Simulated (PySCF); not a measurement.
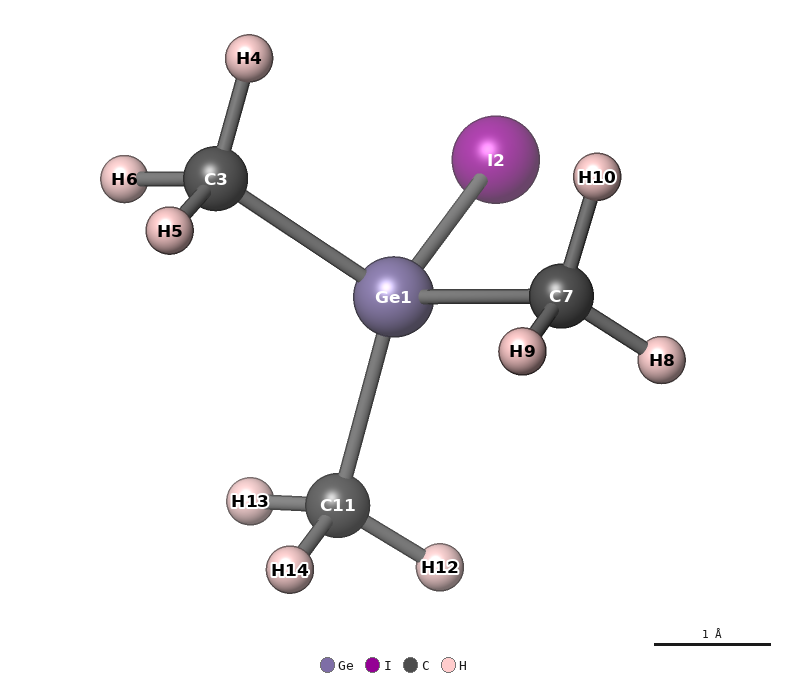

Orthographic view. Atoms fade into the background with distance from the viewer. Computed geometry: PBE0-D3(BJ)/def2-SVP optimisation. No frequency run is at hand to confirm it as a minimum.

List the bonded neighbours of every atom.

Ge1: I2, C3, C7, C11
I2: Ge1
C3: Ge1, H4, H5, H6
C7: Ge1, H8, H9, H10
C11: Ge1, H12, H13, H14
(terminal hydrogens appear only as neighbours)

Timing: the PBE0-D3(BJ)/def2-SVP geometry optimisation behind this (14 atoms in its input) took 3.9 min of wall time on one thread of Intel Xeon at 2.5 GHz, with a peak memory of 0.56 GiB. The host was shared, so the time is rough.
